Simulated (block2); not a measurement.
# InF (SMILES [F][In]) at DMRG/STO-6G

Aim: the energy change on altering one bond length of InF at DMRG/STO-6G, from 2 runs. 

The calculation is run with block2 0.5.4.

2 further runs of the same task are left out: 2 set aside as unsound or not needed.

## Step 1: The system as given

The species is InF (2 atoms), meant as a singlet with charge 0. As SMILES, `[F][In]`. The coordinates come from a PBE0-D4/def2-TZVP relaxation.

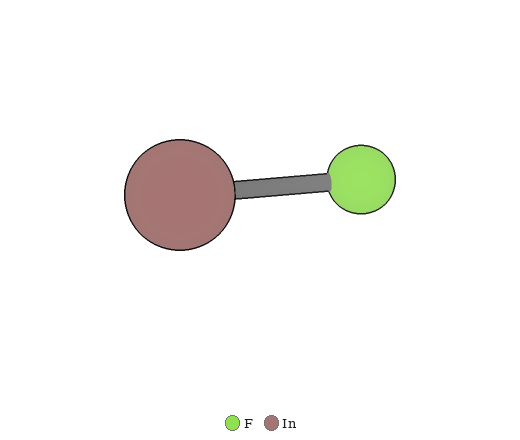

Viewed from a chosen angle; fluorine green, indium brown.

## Step 2: A single-point energy at DMRG/STO-6G

make_fcidump.py reads:

```python
from pyscf import ao2mo, cc, dft, gto, mcscf, mp, scf
from pyscf.tools import fcidump

geom = """
F      0.000000     0.000000     0.015910
In     0.000000     0.000000     2.009580
"""
mol = gto.M(
    atom=geom,
    basis="sto-6g",
    charge=0,
    verbose=3,
)
print("nao                            = %d" % (mol.nao))
mf = scf.RHF(mol)
mf.conv_tol = 1e-10
mf.max_cycle = 200
mf.kernel()
if not mf.converged:
    mf = mf.newton().run(mf.mo_coeff, mf.mo_occ)
print("E(HF)                          = %.10f" % (mf.e_tot))
ref = mf
pt = mp.MP2(ref, frozen=19).run()
mycc = cc.CCSD(ref, frozen=19)
mycc.max_cycle = 150
mycc.kernel()
print("MP2 total energy               = %.10f" % (pt.e_tot))
if mycc.converged:
    print("E(CCSD)                        = %.10f" % (mycc.e_tot))
    print("E(CCSD(T))                     = %.10f" % (mycc.e_tot + mycc.ccsd_t()))
    print("T1                             = %.4f" % (mycc.get_t1_diagnostic()))
ks = dft.RKS(mol, xc="tpssh").set(conv_tol=1e-9, verbose=3).run()
if ks.converged:
    print(f"E(TPSSh)                       = {ks.e_tot:.8f}")
ks = dft.RKS(mol, xc="bhandhlyp").set(conv_tol=1e-9, verbose=3).run()
if ks.converged:
    print(f"E(BHLYP)                       = {ks.e_tot:.8f}")
ks = dft.RKS(mol, xc="pbe0").set(conv_tol=1e-9, verbose=3).run()
if ks.converged:
    print(f"E(PBE0)                        = {ks.e_tot:.8f}")
ks = dft.RKS(mol, xc="wb97x").set(conv_tol=1e-9, verbose=3).run()
if ks.converged:
    print(f"E(wB97X)                       = {ks.e_tot:.8f}")
cas = mcscf.CASCI(mf, 13, 20)
h1, ecore = cas.get_h1eff()
fcidump.from_integrals("FCIDUMP", h1, cas.get_h2eff(), 13, 20, nuc=ecore, ms=0)
ci = mcscf.CASCI(mf, 13, (10, 10))
ci.fix_spin_(ss=0)
ci.fcisolver.conv_tol = 1e-10
ci.fcisolver.max_cycle = 200
ci.kernel()
print("E(FCI)                         = %.10f" % (ci.e_tot))
```

input.conf reads:

```
sym c1
orbitals FCIDUMP
nelec 20
spin 0
irrep 1
occ 2 2 2 2 2 2 2 2 2 2 0 0 0
cbias 0.1
schedule
0 25 1E-09 1E-03
2 50 1E-09 1E-04
4 75 1E-09 1E-04
6 100 1E-09 1E-05
9 100 1E-10 0.0
end
maxiter 15
sweep_tol 1E-06
fiedler
mem 1g
num_thrds 1
prefix ./tmp
outputlevel 2
onepdm
```

Launch:

```console
$ python make_fcidump.py && block2main input.conf
```

What it wrote:

```text
$ python make_fcidump.py
nao                            = 32
converged SCF energy = -5811.56675200793
E(HF)                          = -5811.5667520079
E(RMP2) = -5811.61576847657  E_corr = -0.0490164686450259
E(SCS-RMP2) = -5811.61783007737  E_corr = -0.0510780694419652
E(CCSD) = -5811.629087436416  E_corr = -0.06233542849063497
MP2 total energy               = -5811.6157684766
E(CCSD)                        = -5811.6290874364
CCSD(T) correction = -0.00896881692616118
E(CCSD(T))                     = -5811.6380562533
T1                             = 0.0228
converged SCF energy = -5813.92859662583
E(TPSSh)                       = -5813.92859663
converged SCF energy = -5814.14493452647
E(BHLYP)                       = -5814.14493453
converged SCF energy = -5813.66465334775
E(PBE0)                        = -5813.66465335
converged SCF energy = -5814.16884686895
E(wB97X)                       = -5814.16884687
CASCI E = -5811.63924385376  E(CI) = -105.222631312510  S^2 = 0.0000000
E(FCI)                         = -5811.6392438538

$ block2main input.conf

********************************** INPUT START **********************************
sym                                                             c1
orbitals                                                   FCIDUMP
nelec                                                           20
spin                                                             0
irrep                                                            1
occ                                      2 2 2 2 2 2 2 2 2 2 0 0 0
cbias                                                          0.1
maxiter                                                         15
sweep_tol                                                    1E-06
fiedler
mem                                                             1g
num_thrds                                                        1
prefix                                                       ./tmp
outputlevel                                                      2
onepdm
schedule                  Sweep   0-   1 : Mmps =    25 Noise =     0.001 DavTol =     1e-09
                          Sweep   2-   3 : Mmps =    50 Noise =    0.0001 DavTol =     1e-09
                          Sweep   4-   5 : Mmps =    75 Noise =    0.0001 DavTol =     1e-09
                          Sweep   6-   8 : Mmps =   100 Noise =     1e-05 DavTol =     1e-09
                          Sweep   9-  14 : Mmps =   100 Noise =         0 DavTol =     1e-10
********************************** INPUT END   **********************************

SPIN ADAPTED - REAL DOMAIN - DOUBLE PREC
qc mpo type =  QCTypes.Conventional
 UseMainStack = 0 MinDiskUsage = 1 MinMemUsage = 0 IBuf = 0 OBuf = 0
 FPCompression: prec = 1.00e-16 chunk = 1024
 IMain = 0 B / 66.8 MB DMain = 0 B / 343 MB ISeco = 0 B / 28.6 MB DSeco = 0 B / 515 MB
 OpenMP = 1 TBB = 0 BLIS = 0 MKL = NONE  SeqType = Tasked AlignType = None MKLIntLen = 4
 THREADING = 2 layers : Global | Operator BatchedGEMM
 NUMBER : Global = 1 Operator = 1 Quanta = 0 MKL = 1
 COMPLEX = 1 SINGLE-PREC = 1 KSYMM = 0
using fiedler reorder =  [ 2  1  4  5  3  6 12  9  0  8  7 11 10]
read integral finished 0.006035631988197565
integral sym error =            0
MinMPOMemUsage =  False
MPS =  CCRRRRRRRRRRR 0 2 < N=20 S=0 PG=0 >
GS INIT MPS BOND DIMS =       1     3    10    31    31    30    29    29    29    31    31    10     3     1
pre-mpo memory usage =  154 MB
build mpo start ...
build mpo finished ... Tread = 0.000 Twrite = 0.000 T = 0.009
simpl mpo start ...
simpl mpo finished ... Tread = 0.000 Twrite = 0.000 T = 0.026
GS MPO BOND DIMS =      18    25    36    51    70    93    93    70    51    36    25    18     1
build 1pdm mpo 0.06185166398063302
build identity mpo 0.06287753395736217
memory usage =  166 MB
para mpo finished 0.06340662529692054
Environment initialization | Nsites =    13 | Center =     0
 INIT-R <-- Site =   10 ..  Bmem =   296 B Rmem =   296 B T = 0.00
 INIT-R <-- Site =    9 ..  Bmem = 3.45 KB Rmem = 3.45 KB T = 0.00
 INIT-R <-- Site =    8 ..  Bmem = 48.5 KB Rmem = 36.2 KB T = 0.00
 INIT-R <-- Site =    7 ..  Bmem =  484 KB Rmem = 51.2 KB T = 0.00
 INIT-R <-- Site =    6 ..  Bmem =  602 KB Rmem = 67.9 KB T = 0.00
 INIT-R <-- Site =    5 ..  Bmem =  784 KB Rmem =  195 KB T = 0.01
 INIT-R <-- Site =    4 ..  Bmem =  854 KB Rmem = 92.1 KB T = 0.01
 INIT-R <-- Site =    3 ..  Bmem =  682 KB Rmem = 62.4 KB T = 0.00
 INIT-R <-- Site =    2 ..  Bmem =  482 KB Rmem = 51.2 KB T = 0.00
 INIT-R <-- Site =    1 ..  Bmem =  390 KB Rmem = 36.2 KB T = 0.00
 INIT-R <-- Site =    0 ..  Bmem =  222 KB Rmem = 3.45 KB T = 0.00
Time init sweep =        0.043 | MaxBmem =  784 KB | MaxRmem =  195 KB
 | Tread = 0.000 | Twrite = 0.002 | Tfpread = 0.000 | Tfpwrite = 0.001 | data = 605 KB | cpsd = 453 KB | Tasync = 0.000

env init finished 0.1079360581934452

[... 4 lines left out ...]
 --> Site =    3-   4 .. Mmps =   25 Ndav =  32 E =  -5808.9382461631 Error = 7.82e-06 FLOPS = 1.48e+09 Tdav = 0.04 T = 0.05
[... 3 lines left out ...]
 --> Site =    7-   8 .. Mmps =   25 Ndav =  37 E =  -5811.0936563946 Error = 4.08e-06 FLOPS = 8.86e+08 Tdav = 0.05 T = 0.06
[... 3 lines left out ...]
 --> Site =   11-  12 .. Mmps =   12 Ndav =   1 E =  -5811.5298832044 Error = 1.32e-17 FLOPS = 2.44e+08 Tdav = 0.00 T = 0.00
[... 12 lines left out ...]
 <-- Site =    8-   9 .. Mmps =   25 Ndav =   6 E =  -5811.5298880256 Error = 2.75e-07 FLOPS = 1.38e+09 Tdav = 0.00 T = 0.01
[... 3 lines left out ...]
 <-- Site =    4-   5 .. Mmps =   25 Ndav =   6 E =  -5811.6327228065 Error = 2.40e-06 FLOPS = 1.04e+09 Tdav = 0.00 T = 0.01
[... 3 lines left out ...]
 <-- Site =    0-   1 .. Mmps =   11 Ndav =   1 E =  -5811.6327991601 Error = 2.84e-16 FLOPS = 1.96e+08 Tdav = 0.00 T = 0.00
[... 12 lines left out ...]
 --> Site =    3-   4 .. Mmps =   21 Ndav =   3 E =  -5811.6327997654 Error = 0.00e+00 FLOPS = 8.27e+08 Tdav = 0.00 T = 0.01
[... 3 lines left out ...]
 --> Site =    7-   8 .. Mmps =   50 Ndav =   9 E =  -5811.6341844078 Error = 2.73e-07 FLOPS = 2.32e+09 Tdav = 0.02 T = 0.04
[... 3 lines left out ...]
 --> Site =   11-  12 .. Mmps =   12 Ndav =   1 E =  -5811.6391709724 Error = 1.40e-17 FLOPS = 5.98e+08 Tdav = 0.00 T = 0.00
[... 12 lines left out ...]
 <-- Site =    8-   9 .. Mmps =   50 Ndav =   5 E =  -5811.6391738304 Error = 2.32e-08 FLOPS = 2.47e+09 Tdav = 0.01 T = 0.02
[... 3 lines left out ...]
 <-- Site =    4-   5 .. Mmps =   50 Ndav =   3 E =  -5811.6392239622 Error = 3.55e-07 FLOPS = 2.56e+09 Tdav = 0.00 T = 0.02
[... 3 lines left out ...]
 <-- Site =    0-   1 .. Mmps =   11 Ndav =   1 E =  -5811.6392238965 Error = 2.86e-17 FLOPS = 2.77e+08 Tdav = 0.00 T = 0.00
[... 12 lines left out ...]
 --> Site =    3-   4 .. Mmps =   44 Ndav =   2 E =  -5811.6392238992 Error = 0.00e+00 FLOPS = 1.69e+09 Tdav = 0.00 T = 0.01
[... 3 lines left out ...]
 --> Site =    7-   8 .. Mmps =   75 Ndav =   5 E =  -5811.6392408698 Error = 1.71e-07 FLOPS = 3.13e+09 Tdav = 0.04 T = 0.07
[... 3 lines left out ...]
 --> Site =   11-  12 .. Mmps =   12 Ndav =   1 E =  -5811.6392414024 Error = 1.05e-16 FLOPS = 8.26e+08 Tdav = 0.00 T = 0.00
[... 12 lines left out ...]
 <-- Site =    8-   9 .. Mmps =   75 Ndav =   2 E =  -5811.6392414103 Error = 1.19e-09 FLOPS = 2.59e+09 Tdav = 0.01 T = 0.03
[... 3 lines left out ...]
 <-- Site =    4-   5 .. Mmps =   75 Ndav =   3 E =  -5811.6392400756 Error = 8.69e-08 FLOPS = 3.02e+09 Tdav = 0.01 T = 0.03
[... 3 lines left out ...]
 <-- Site =    0-   1 .. Mmps =   11 Ndav =   1 E =  -5811.6392399862 Error = 8.58e-18 FLOPS = 5.51e+08 Tdav = 0.00 T = 0.00
[... 12 lines left out ...]
 --> Site =    3-   4 .. Mmps =   45 Ndav =   1 E =  -5811.6392399862 Error = 0.00e+00 FLOPS = 2.07e+09 Tdav = 0.00 T = 0.01
[... 3 lines left out ...]
 --> Site =    7-   8 .. Mmps =  100 Ndav =   4 E =  -5811.6392436364 Error = 1.09e-08 FLOPS = 3.68e+09 Tdav = 0.05 T = 0.10
[... 3 lines left out ...]
 --> Site =   11-  12 .. Mmps =   12 Ndav =   1 E =  -5811.6392436251 Error = 9.37e-17 FLOPS = 8.08e+08 Tdav = 0.00 T = 0.01
[... 12 lines left out ...]
 <-- Site =    8-   9 .. Mmps =  100 Ndav =   2 E =  -5811.6392436254 Error = 5.59e-13 FLOPS = 2.90e+09 Tdav = 0.01 T = 0.03
[... 3 lines left out ...]
 <-- Site =    4-   5 .. Mmps =  100 Ndav =   2 E =  -5811.6392434653 Error = 3.83e-09 FLOPS = 3.28e+09 Tdav = 0.01 T = 0.05
[... 3 lines left out ...]
 <-- Site =    0-   1 .. Mmps =   10 Ndav =   1 E =  -5811.6392434710 Error = 7.43e-16 FLOPS = 6.23e+08 Tdav = 0.00 T = 0.00
[... 12 lines left out ...]
 --> Site =    3-   4 .. Mmps =   72 Ndav =   1 E =  -5811.6392434710 Error = 1.14e-14 FLOPS = 2.36e+09 Tdav = 0.00 T = 0.02
[... 2 lines left out ...]
 --> Site =    6-   7 .. Mmps =  100 Ndav =   4 E =  -5811.6392438056 Error = 7.80e-08 FLOPS = 3.93e+09 Tdav = 0.10 T = 0.18
 --> Site =    7-   8 .. Mmps =  100 Ndav =   3 E =  -5811.6392436787 Error = 1.20e-08 FLOPS = 3.86e+09 Tdav = 0.05 T = 0.10
 --> Site =    8-   9 .. Mmps =  100 Ndav =   2 E =  -5811.6392436581 Error = 4.28e-10 FLOPS = 2.90e+09 Tdav = 0.01 T = 0.04
 --> Site =    9-  10 .. Mmps =  100 Ndav =   1 E =  -5811.6392436580 Error = 3.38e-10 FLOPS = 1.85e+09 Tdav = 0.00 T = 0.02
 --> Site =   10-  11 .. Mmps =   64 Ndav =   1 E =  -5811.6392436580 Error = 1.83e-15 FLOPS = 1.42e+09 Tdav = 0.00 T = 0.01
 --> Site =   11-  12 .. Mmps =   12 Ndav =   1 E =  -5811.6392436580 Error = 1.07e-16 FLOPS = 8.08e+08 Tdav = 0.00 T = 0.01
[... 8 lines left out ...]
Sweep =    9 | Direction = backward | Bond dimension =  100 | Noise =  0.00e+00 | Dav threshold =  1.00e-10
 <-- Site =   11-  12 .. Mmps =    3 Ndav =   1 E =  -5811.6392436580 Error = 0.00e+00 FLOPS = 8.19e+08 Tdav = 0.00 T = 0.00
 <-- Site =   10-  11 .. Mmps =   10 Ndav =   1 E =  -5811.6392436580 Error = 0.00e+00 FLOPS = 1.46e+09 Tdav = 0.00 T = 0.01
 <-- Site =    9-  10 .. Mmps =   34 Ndav =   1 E =  -5811.6392436580 Error = 4.27e-15 FLOPS = 2.04e+09 Tdav = 0.00 T = 0.01
 <-- Site =    8-   9 .. Mmps =   76 Ndav =   2 E =  -5811.6392436581 Error = 4.45e-14 FLOPS = 2.90e+09 Tdav = 0.01 T = 0.03
 <-- Site =    7-   8 .. Mmps =  100 Ndav =   4 E =  -5811.6392436788 Error = 1.39e-09 FLOPS = 3.80e+09 Tdav = 0.06 T = 0.09
 <-- Site =    6-   7 .. Mmps =  100 Ndav =   5 E =  -5811.6392438221 Error = 4.76e-08 FLOPS = 4.11e+09 Tdav = 0.14 T = 0.18
 <-- Site =    5-   6 .. Mmps =  100 Ndav =   3 E =  -5811.6392437169 Error = 9.98e-10 FLOPS = 4.13e+09 Tdav = 0.08 T = 0.13
 <-- Site =    4-   5 .. Mmps =   95 Ndav =   3 E =  -5811.6392437158 Error = 6.60e-15 FLOPS = 3.78e+09 Tdav = 0.04 T = 0.07
 <-- Site =    3-   4 .. Mmps =   58 Ndav =   2 E =  -5811.6392437171 Error = 4.27e-15 FLOPS = 3.00e+09 Tdav = 0.01 T = 0.03
 <-- Site =    2-   3 .. Mmps =   31 Ndav =   1 E =  -5811.6392437171 Error = 4.37e-20 FLOPS = 1.54e+09 Tdav = 0.00 T = 0.01
 <-- Site =    1-   2 .. Mmps =   10 Ndav =   1 E =  -5811.6392437171 Error = 1.70e-19 FLOPS = 6.09e+08 Tdav = 0.00 T = 0.00
 <-- Site =    0-   1 .. Mmps =    3 Ndav =   1 E =  -5811.6392437171 Error = 1.06e-19 FLOPS = 5.71e+07 Tdav = 0.00 T = 0.00
Time elapsed =      4.135 | E =   -5811.6392438221 | DE = -1.65e-08 | DW = 4.75694e-08
Time sweep =        0.573 | 1.25 GFLOP/SWP
 | Dmem = 2.34 MB (6%) | Imem = 44.3 KB (96%) | Hmem = 12.1 MB | Wmem = 73.0 KB | Pmem = 0 B
 | Tread = 0.009 | Twrite = 0.007 | Tfpread = 0.009 | Tfpwrite = 0.005 | Tmporead = 0.000
 | data = 5.10 MB | cpsd = 3.43 MB | Tasync = 0.000
 | Trot = 0.030 | Tctr = 0.006 | Tint = 0.004 | Tmid = 0.014 | Tdctr = 0.004 | Tdiag = 0.007 | Tinfo = 0.009
 | Teff = 0.135 | Tprt = 0.000 | Teig = 0.342 | Tblk = 0.499 | Tmve = 0.073 | Tdm = 0.000 | Tsplt = 0.008 | Tsvd = 0.000 | Torth = 0.000

Final canonical form =  CRRRRRRRRRRRR 0
DMRG Energy = -5811.639243822138269
npdm string = ['(C+D)0']

Build NPDM MPO | Nsites =    13 | Nmaxops =  2 | SymbolFree = T | Cutoff = 0.00e+00
 Site =     0 /    13 .. L =        4 R =        1 M =            0 Tmid = 0.000 T = 0.000
 Site =     1 /    13 .. L =        4 R =       25 M =           25 Tmid = 0.000 T = 0.000
 Site =     2 /    13 .. L =        4 R =       23 M =           23 Tmid = 0.000 T = 0.000
 Site =     3 /    13 .. L =        4 R =       21 M =           21 Tmid = 0.000 T = 0.000
 Site =     4 /    13 .. L =        4 R =       19 M =           19 Tmid = 0.000 T = 0.000
 Site =     5 /    13 .. L =        4 R =       17 M =           17 Tmid = 0.000 T = 0.000
 Site =     6 /    13 .. L =        4 R =       15 M =           15 Tmid = 0.000 T = 0.000
 Site =     7 /    13 .. L =        4 R =       13 M =           13 Tmid = 0.000 T = 0.000
 Site =     8 /    13 .. L =        4 R =       11 M =           11 Tmid = 0.000 T = 0.000
 Site =     9 /    13 .. L =        4 R =        9 M =            9 Tmid = 0.000 T = 0.000
 Site =    10 /    13 .. L =        4 R =        7 M =            7 Tmid = 0.000 T = 0.000
 Site =    11 /    13 .. L =        4 R =        5 M =            5 Tmid = 0.000 T = 0.000
 Site =    12 /    13 .. L =        1 R =        4 M =            4 Tmid = 0.000 T = 0.000
Ttotal =      0.000

Environment initialization | Nsites =    13 | Center =     0
 INIT-R <-- Site =   10 ..  Bmem =    80 B Rmem =    80 B T = 0.00
 INIT-R <-- Site =    9 ..  Bmem =    80 B Rmem =   800 B T = 0.00
 INIT-R <-- Site =    8 ..  Bmem =   800 B Rmem = 10.7 KB T = 0.00
 INIT-R <-- Site =    7 ..  Bmem = 10.7 KB Rmem = 71.6 KB T = 0.00
 INIT-R <-- Site =    6 ..  Bmem = 71.6 KB Rmem =  154 KB T = 0.00
 INIT-R <-- Site =    5 ..  Bmem =  154 KB Rmem =  192 KB T = 0.00
 INIT-R <-- Site =    4 ..  Bmem =  192 KB Rmem =  237 KB T = 0.00
 INIT-R <-- Site =    3 ..  Bmem =  237 KB Rmem =  242 KB T = 0.00
 INIT-R <-- Site =    2 ..  Bmem =  242 KB Rmem = 91.7 KB T = 0.00
 INIT-R <-- Site =    1 ..  Bmem = 91.7 KB Rmem = 29.4 KB T = 0.00
 INIT-R <-- Site =    0 ..  Bmem = 29.4 KB Rmem = 3.59 KB T = 0.00
Time init sweep =        0.016 | MaxBmem =  237 KB | MaxRmem =  242 KB
 | Tread = 0.000 | Twrite = 0.002 | Tfpread = 0.000 | Tfpwrite = 0.001 | data = 1.01 MB | cpsd = 761 KB | Tasync = 0.000

Expectation | Direction =  forward | BRA bond dimension =  100 | KET bond dimension =  100
 --> Site =    0-   1 .. Nterms =           25 Error =  0.000000000000/ 0.000000000000 FLOPS = 1.78e+07 Tmult = 0.00 T = 0.00
 --> Site =    1-   2 .. Nterms =           23 Error =  0.000000000000/ 0.000000000000 FLOPS = 3.45e+08 Tmult = 0.00 T = 0.00
 --> Site =    2-   3 .. Nterms =           21 Error =  0.000000000000/ 0.000000000000 FLOPS = 9.80e+08 Tmult = 0.00 T = 0.00
 --> Site =    3-   4 .. Nterms =           19 Error =  0.000000000000/ 0.000000000000 FLOPS = 1.72e+09 Tmult = 0.00 T = 0.00
 --> Site =    4-   5 .. Nterms =           17 Error =  0.000000000000/ 0.000000000000 FLOPS = 2.70e+09 Tmult = 0.00 T = 0.00
 --> Site =    5-   6 .. Nterms =           15 Error =  0.000000000000/ 0.000000000000 FLOPS = 3.30e+09 Tmult = 0.00 T = 0.01
 --> Site =    6-   7 .. Nterms =           13 Error =  0.000000000000/ 0.000000000000 FLOPS = 3.46e+09 Tmult = 0.00 T = 0.01
 --> Site =    7-   8 .. Nterms =           11 Error =  0.000000000000/ 0.000000000000 FLOPS = 2.96e+09 Tmult = 0.00 T = 0.01
 --> Site =    8-   9 .. Nterms =            9 Error =  0.000000000000/ 0.000000000000 FLOPS = 2.31e+09 Tmult = 0.00 T = 0.00
 --> Site =    9-  10 .. Nterms =            7 Error =  0.000000000000/ 0.000000000000 FLOPS = 1.31e+09 Tmult = 0.00 T = 0.00
 --> Site =   10-  11 .. Nterms =            5 Error =  0.000000000000/ 0.000000000000 FLOPS = 5.67e+08 Tmult = 0.00 T = 0.00
 --> Site =   11-  12 .. Nterms =            4 Error =  0.000000000000/ 0.000000000000 FLOPS = 2.38e+08 Tmult = 0.00 T = 0.00
Time elapsed =      0.045
Time sweep =        0.045 | 11.7 MFLOP/SWP
 | Dmem = 314 KB (22%) | Imem = 9.21 KB (92%) | Hmem = 2.71 MB | Wmem = 72.2 KB | MaxBmem = 57.3 KB | MaxRmem = 60.0 KB
 | Tread = 0.002 | Twrite = 0.002 | Tfpread = 0.001 | Tfpwrite = 0.001 | data = 414 KB | cpsd = 260 KB | Tasync = 0.000
 | Trot = 0.003 | Tctr = 0.000 | Tint = 0.000 | Tmid = 0.000 | Tdctr = 0.000 | Tdiag = 0.001 | Tinfo = 0.002
 | Teff = 0.012 | Texpt = 0.005 | Tblk = 0.036 | Tmve = 0.009

NPDM Sorting | Nsites =    13 | Nmaxops =  2 | DotSite = 2 | SymbolFree = T | Compressed = T | LowMem = F | Mem = 1.32 KB
 Site =     0 ..  T = 0.000
 Site =     1 ..  T = 0.000
 Site =     2 ..  T = 0.000
 Site =     3 ..  T = 0.000
 Site =     4 ..  T = 0.000
 Site =     5 ..  T = 0.000
 Site =     6 ..  T = 0.000
 Site =     7 ..  T = 0.000
 Site =     8 ..  T = 0.000
 Site =     9 ..  T = 0.000
 Site =    10 ..  T = 0.000
 Site =    11 ..  T = 0.000
Ttotal =      0.001

DMRG OCC =   1.998 2.000 2.000 1.997 2.000 2.000 1.960 1.965 1.965 1.888 0.083 0.083 0.063
```

Run time: 27 s. Hardware: 1 thread of Arm Neoverse V2, shared host; peak memory 0.19 GiB.

[end of part 1 of 2]
